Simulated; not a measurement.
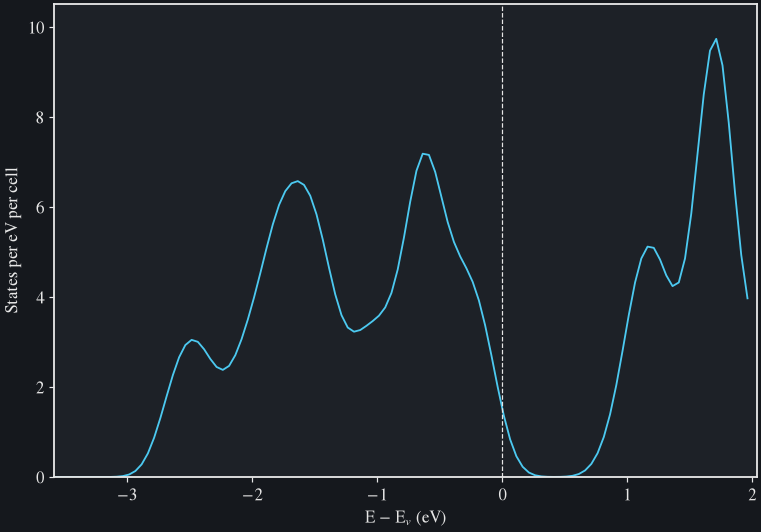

Density of states. Energies are counted from the top of the valence band. The curve is built from the levels of the k mesh with Gaussians 0.3 eV wide, which also blur the band edges.

Input of the run:

```
crystal:
  lattice:
    - [4.8998959168, 0.0, 0.0]
    - [-2.4499479584, 4.2434343399, 0.0]
    - [0.0, 0.0, 8.1195948005]
  atoms:
    - { symbol: Rb, position: [0.0, 0.0, 0.5] }
    - { symbol: Rb, position: [0.6666666667, 0.3333333333, 0.2863904528] }
    - { symbol: Rb, position: [0.3333333333, 0.6666666667, 0.7136095472] }
    - { symbol: Sc, position: [0.0, 0.0, 0.0] }
    - { symbol: P, position: [0.3333333333, 0.6666666667, 0.1497173425] }
    - { symbol: P, position: [0.6666666667, 0.3333333333, 0.8502826575] }
kpoints:
  mp_grid: { grid: [12, 12, 4] }
  band_path:
    path:
      - [0.0, 0.0, 0.0]
      - [0.5, 0.0, 0.0]
      - [0.3333333333, 0.3333333333, 0.0]
      - [0.0, 0.0, 0.5]
      - [0.5, 0.0, 0.5]
      - [0.3333333333, 0.3333333333, 0.5]
    npoints: 1
hamiltonian:
  xc: r2scan
  dispersion: rvv10
scf:
  occupations: { method: fermi_dirac, width: 0.03 }
  n_extra_bands: 5
output:
  forces: true
  stress: true
  eigenvalues: true
```

Run as:
```bash
dft run input.yaml --threads 2 --pin off --max-ram 2211MiB --backend cpu --events-out ev --progress --plain --runs-dir out
```

Is there a gap at the Fermi level, and how wide?

There is a gap; over the k points computed it is 0.81 eV (indirect; the smallest direct gap is 1.05 eV).

How wide is the upper valence band?

The upper group of valence states starts about 2.7 eV under the valence-band top, with a gap beneath it; it holds about 12 electrons a cell.

Time and hardware: the r2SCAN+rVV10 single point behind this (6 atoms in its input) needed 66 s (wall time) on 2 threads of Intel Xeon at 2.5 GHz (Skylake/Cascade Lake), with a peak memory of 1.1 GiB. The host was shared with other jobs. The program was a development build.
